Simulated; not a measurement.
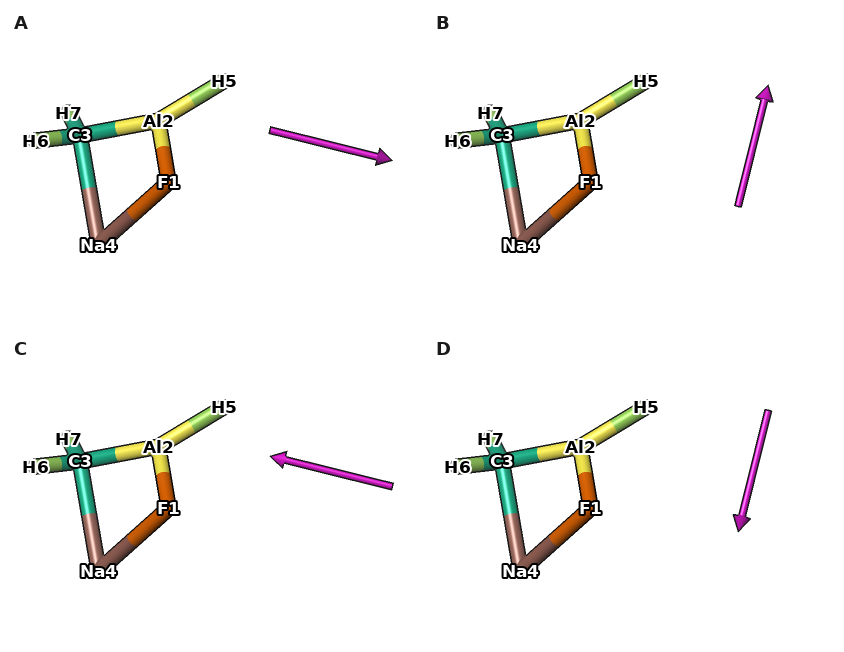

The same molecule four times, each with an arrow. The geometry was computed by an optimisation with PBE0-D4/def2-TZVP. No frequency run is at hand to confirm it as a minimum. Method: RKS PBE0-D4/def2-TZVP.

Question: Which arrow points along the dipole moment, from the negative to the positive end?

Answer: D. The dipole moment is 5.65 D; it points from the side of H5 to the side of Na4 (the outermost atoms at the two ends).

Timing: the PBE0-D4/def2-TZVP run behind this (7 atoms in its input) needed 29 s of wall time on 2 threads of Arm Neoverse V1. The host was shared with other jobs. The program was a development build.
